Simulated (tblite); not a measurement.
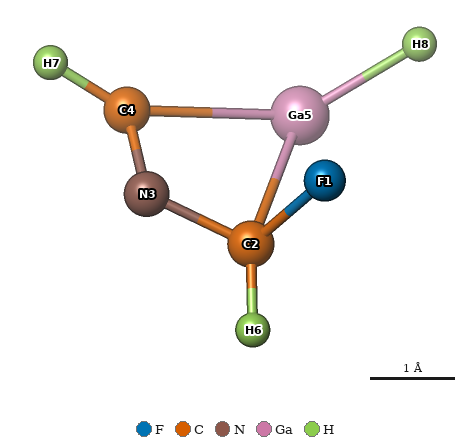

*The input geometry (ball-and-stick view, seen at a tilt; atoms are numbered from 1 in the order of the input). Sticks mark near contacts.*

Bond lengths as drawn: C–F 1.42 Å, C–Ga 2.20 to 2.21 Å, C–H 1.08 to 1.09 Å, C–N 1.25 to 1.38 Å and Ga–H 1.71 Å.

Run report: C2H3FGaN, frequency calculation

The run: frequency calculation of C2H3FGaN. Method and program: GFN2-xTB, R-SCC (tblite 0.8.0).

The geometry was optimised with GFN2-xTB.

**What the program printed**
```
E = -14.57379246 Eh, max gradient 1.49e-05 Eh/bohr
mode   frequency/cm^-1   IR/(km/mol)
   1         114.73         23.767
   2         195.94         11.408
   3         259.25         77.961
   4         263.79          5.606
   5         358.40          4.971
   6         398.44         29.716
   7         521.99         28.797
   8         670.82        328.264
   9         789.48          2.451
  10         835.11        134.460
  11         950.11        110.605
  12        1040.77        120.753
  13        1103.44        615.233
  14        1180.21        302.667
  15        1235.60         20.683
  16        1699.36        204.470
  17        2982.42         24.250
  18        3012.05         20.899
imaginary modes: 0, zero-point energy 0.040123 Eh = 1.0918 eV
```

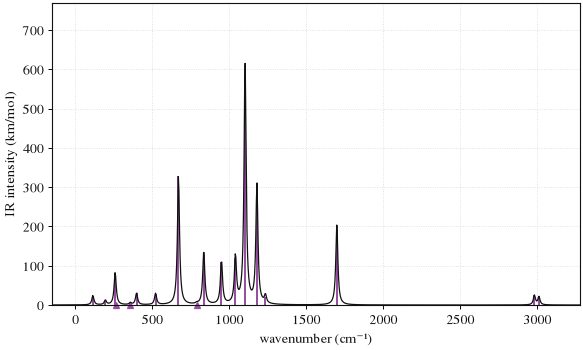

*Harmonic infrared spectrum, unscaled: sticks (degenerate modes added up, dark ones marked on the axis) with a Lorentzian envelope of 16 cm⁻¹ full width, scaled to the tallest stick.*

18 modes from 115 to 3012 cm⁻¹, none imaginary. The strongest line is at 1103 cm⁻¹ (615 km/mol).

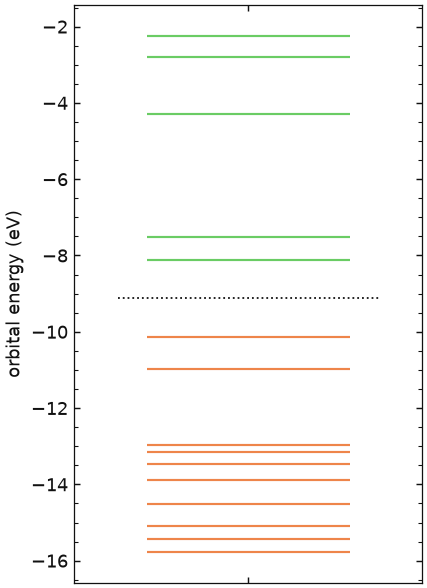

*Orbital energies near the frontier; the dotted line parts filled from empty levels, and levels within 0.02 eV of each other stand side by side.*

Highest filled −10.13 eV, lowest empty −8.11 eV, 2.02 eV apart.

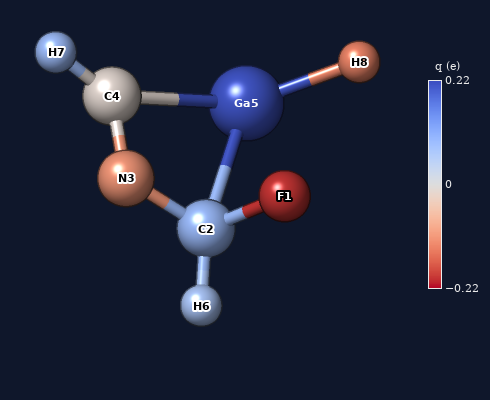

*Mulliken charges, as the colour of each atom (ball-and-stick view, seen at a tilt; atoms are numbered from 1 in the order of the input).*

By element: F −0.20, C −0.01 to +0.09, N −0.11, Ga +0.21 and H −0.13 to +0.09 e.

This output came from the following input.

**The input (job.py)**
```python
import json
import numpy as np
from tblite.interface import Calculator
from tblite.interface import symbols_to_numbers
from ase.data import atomic_masses

symbols = list(map(str, np.loadtxt("molecule.xyz", skiprows=2, usecols=0, dtype=str, ndmin=1)))
numbers = np.array(symbols_to_numbers(symbols))
positions = np.loadtxt("molecule.xyz", skiprows=2, usecols=(1, 2, 3), ndmin=2) / 0.529177210903

calc = Calculator("GFN2-xTB", numbers, positions, charge=0, uhf=0)
calc.set("verbosity", 0)
calc.set("accuracy", 0.01)
wfn = calc.singlepoint()
h = 0.005  # bohr
n = positions.size
H, D = np.zeros((n, n)), np.zeros((n, 3))
for a in range(n):
    g, d = [], []
    for sign in (1, -1):
        x = positions.ravel().copy()
        x[a] += sign * h
        calc.update(x.reshape(-1, 3))
        y = calc.singlepoint()
        g.append(y.get('gradient').ravel())
        d.append(y.get('dipole'))
    H[a], D[a] = (g[0] - g[1]) / (2 * h), (d[0] - d[1]) / (2 * h)
mass = np.repeat(atomic_masses[numbers], 3)
H = (H + H.T) / 2 / np.sqrt(np.outer(mass, mass))
# project out translations and rotations
com = positions - atomic_masses[numbers] @ positions / atomic_masses[numbers].sum()
T = [np.tile(v, len(numbers)) for v in np.eye(3)] + [np.cross(com, v).ravel() for v in np.eye(3)]
U, sv, _ = np.linalg.svd((np.array(T) * np.sqrt(mass)).T)
Q = U[:, (sv > 1e-3 * sv.max()).sum():]
w, V = np.linalg.eigh(Q.T @ H @ Q)
freq = np.sign(w) * np.sqrt(np.abs(w)) * 5140.487
inten = (((Q @ V).T / np.sqrt(mass)) @ D) ** 2
inten = inten.sum(axis=1) * 974.88
print(f"E = {wfn.get('energy'):.8f} Eh, max gradient {np.abs(wfn.get('gradient')).max():.2e} Eh/bohr")
print("mode   frequency/cm^-1   IR/(km/mol)")
for i, (v, s) in enumerate(zip(freq, inten), 1):
    print(f"{i:4d} {v:14.2f} {s:14.3f}")
zpe = freq[freq > 0].sum() / 2 / 219474.63
print(f"imaginary modes: {(freq < -10).sum()}, zero-point energy {zpe:.6f} Eh = {zpe * 27.211386:.4f} eV")
out = {k: np.asarray(wfn.get(k)).tolist() for k in ("energy", "gradient", "charges", "dipole", "orbital-energies", "orbital-occupations")}
out.update(symbols=symbols, positions=(positions * 0.529177210903).tolist(), frequencies=freq.tolist(), intensities=inten.tolist(), zpe=zpe)
json.dump(out, open("results.json", "w"))
```

**File molecule.xyz**
```
8

F     -1.546605    -0.191696    -0.231259
C     -0.657318     0.664915     0.478270
N      0.266424    -0.123898     1.128091
C      1.242159    -0.580821     0.503731
Ga     0.539927     0.400499    -1.349948
H     -1.270522     1.276930     1.136740
H      1.872436    -1.330868     0.966340
H     -0.354401    -0.172261    -2.687764
```

Launched with:
```bash
python job.py
```

**Key numbers**

| quantity | value |
| --- | --- |
| outcome | converged |
| total energy | −14.573792 hartree |
| basis functions | 28 |
| largest force | 0.001 eV/Å |
| HOMO | −10.13 eV |
| LUMO | −8.11 eV |
| zero-point energy | 0.040123 hartree |
| dipole moment | 2.81 D |
| wavenumbers, lowest and highest | 115 and 3012 cm⁻¹ |
| hardware | 1 thread of Intel Xeon @ 2.70GHz, 189 GiB of memory available, shared host |
| wall time | 0.63 s |
| peak memory | 0.067 GiB |
